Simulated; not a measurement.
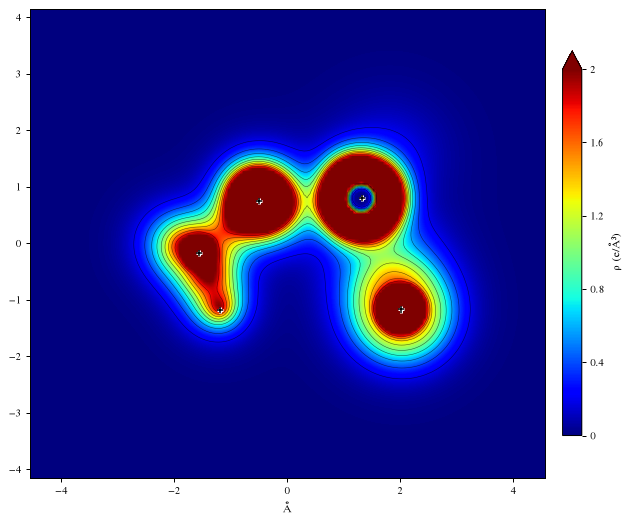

The electron density on a plane through atoms (crosses mark nuclei in the plane).

Method: RKS PBE0-D4/def2-TZVPP.

Candidates:
A. C2H7AlSe (SMILES [CH3][AlH][Se]C)
B. CH3ClMoOS2 (SMILES C[O][Mo](=[S])(=[S])[Cl])
C. CH6ClOSbSi (SMILES C[O][Sb]([SiH3])[Cl])

> Which system is this?

Candidate B: CH3ClMoOS2 on the plane of atoms C1, O2 and Mo3, which holds C, O, Mo, S and H. C–O (1.41 Å): the density is about 2 e/Å³ at the midpoint, with its minimum of 1.7 e/Å³ about 0.5 Å from C. Mo–O (1.82 Å): the density is about 1.3 e/Å³ at the midpoint.

Time and hardware: 3 timed runs behind this (PBE0-D4/def2-TZVPP single point) took 2.5 to 4.7 s of wall time each, on 4 threads of various AMD EPYC, Arm Neoverse and Intel Xeon processors. Shared hosts; development build.
